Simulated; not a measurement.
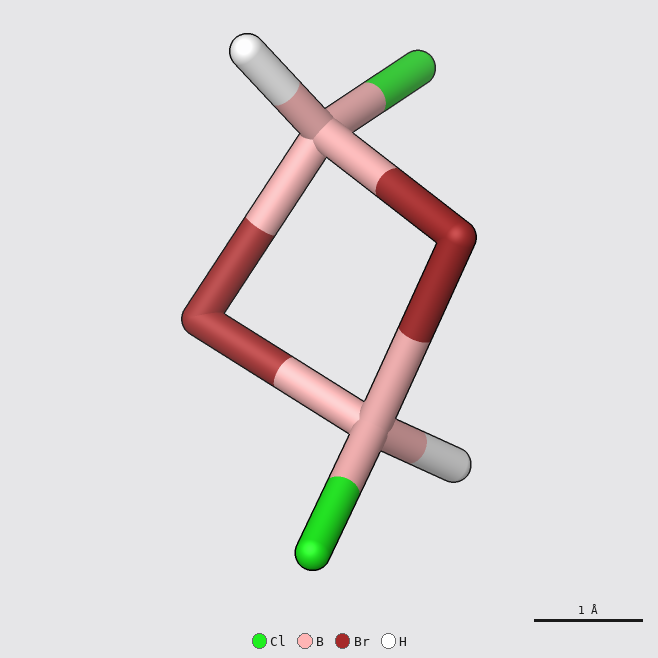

The structure as it stands in the input.

Input:

```yaml
crystal:
  periodic: [false, false, false]
  atoms:
    - {symbol: Cl, position_ang: [0.654184, 0.004940, 2.587656]}
    - {symbol: B, position_ang: [1.045415, 0.379233, 0.909047]}
    - {symbol: Br, position_ang: [-0.484864, 1.508635, -0.040963]}
    - {symbol: B, position_ang: [-1.010882, -0.364905, -0.895777]}
    - {symbol: Cl, position_ang: [-1.250449, -0.275109, -2.637104]}
    - {symbol: Br, position_ang: [0.818717, -1.307442, -0.365115]}
    - {symbol: H, position_ang: [2.083550, 0.889398, 0.652911]}
    - {symbol: H, position_ang: [-1.855662, -0.834741, -0.210635]}
basis:
  gaussian: {orbitals: "6-31G*"}
hamiltonian: {xc: {name: PBE}}
md: {timestep: 0.5 fs, n_steps: 20, ensemble: nvt_langevin, temperature: 500, initial_velocities: maxwell_boltzmann, friction: 0.01, seed: 974}
```

Command:

```sh
dft run in.yaml --threads 4 --pin off --events-out ev --progress --plain --max-ram 11315MiB
```

Result (its end):

```
mean field -166475.55858485 eV, -6117.8639368067 hartree, gradient 2.1e-5 eV, S^2 0.000000; 1 other end points of the search recorded, 0 dependent functions left out
the calculation of the forces begins
reference -166475.55861697 eV, -6117.8639379873 hartree; 58, 58 occupied and 84, 84 virtual orbitals, 1532 factors
md step    20: t =    10.00 fs  T =   312.3 K  F+E_penalty+E_count = -166475.55858485 eV  E_kin = 0.322986 eV  (28 SCF iters)
Total energy: -166475.55861697 eV, -6117.8639379873 hartree
Atom 0 at     0.657944     0.071770     2.574427 Å, force    -0.334503    -0.369398     0.694346 eV/Å
Atom 1 at     1.066719     0.359963     0.882864 Å, force     0.344070     0.608491     0.460406 eV/Å
Atom 2 at    -0.479920     1.507860    -0.053074 Å, force     0.175006     0.324343    -0.089361 eV/Å
Atom 3 at    -1.010320    -0.436036    -0.824304 Å, force    -0.514808     0.495497    -0.554372 eV/Å
Atom 4 at    -1.275501    -0.344872    -2.624376 Å, force    -0.131307    -0.217677     0.814452 eV/Å
Atom 5 at     0.808565    -1.302568    -0.363611 Å, force     0.604693    -0.651733    -0.072975 eV/Å
Atom 6 at     2.159782     0.856793     0.821164 Å, force    -0.157242    -0.036916    -0.724674 eV/Å
Atom 7 at    -1.828428    -0.805620    -0.016684 Å, force     0.014092    -0.152608    -0.527823 eV/Å
Dipole moment:     0.113338    -0.042573    -0.054956 e Å
```

The calculation finished and met its thresholds.
